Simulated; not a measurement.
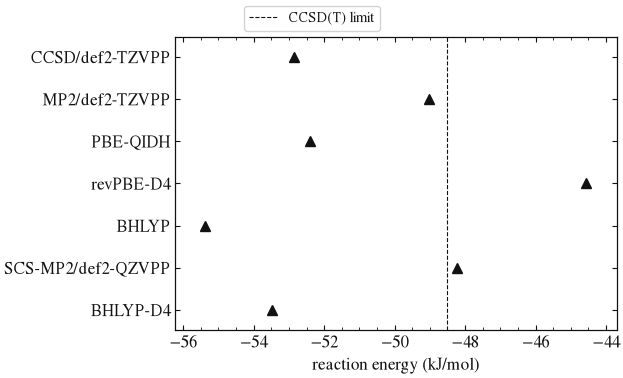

Electronic reaction energy of AlN₂H₄F ([NH2][Al]([NH2])[F]) + CH₃BrClFSi (C[Si](F)(Cl)Br) → AlNH₂BrF ([NH2][Al]([F])[Br]) + CH₅ClFNSi (C[Si](N)(F)Cl) (SMILES in brackets) at several levels (functionals in def2-TZVPP unless a basis is named), isolated molecules at PBE0-D4 triple-zeta geometries, minima by their frequencies, no zero-point or thermal terms. The line is frozen-core CCSD(T) at the basis limit (MP2 extrapolated from triple and quadruple zeta, plus CCSD(T) less MP2 in a smaller set). PBE-QIDH holds a correlation term that converges slowly with the basis, so part of the distance to the limit is basis error. No dispersion term is added to PBE-QIDH and BHLYP. The distance of CCSD/def2-TZVPP, MP2/def2-TZVPP and SCS-MP2/def2-QZVPP to the limit includes basis error.

Q: Which level comes closest to the line (CCSD(T) limit), and which misses most?

A: Closest SCS-MP2/def2-QZVPP (−48.2 kJ/mol), against −48.5 kJ/mol; farthest BHLYP (−55.4 kJ/mol).

Q: What do zero-point energy and temperature add?

A: Zero-point change 1.9 kJ/mol; at 298.15 K and 1 bar the CCSD(T) limit plus thermal terms gives an enthalpy of reaction of −47.1 and a free energy of −49.0 kJ/mol (harmonic PBE0-D4 modes, ideal gas).

Known limits of this run: no scalar relativity up to krypton; outer-core shells are correlated without core-valence functions, which makes the correlated values less sure.
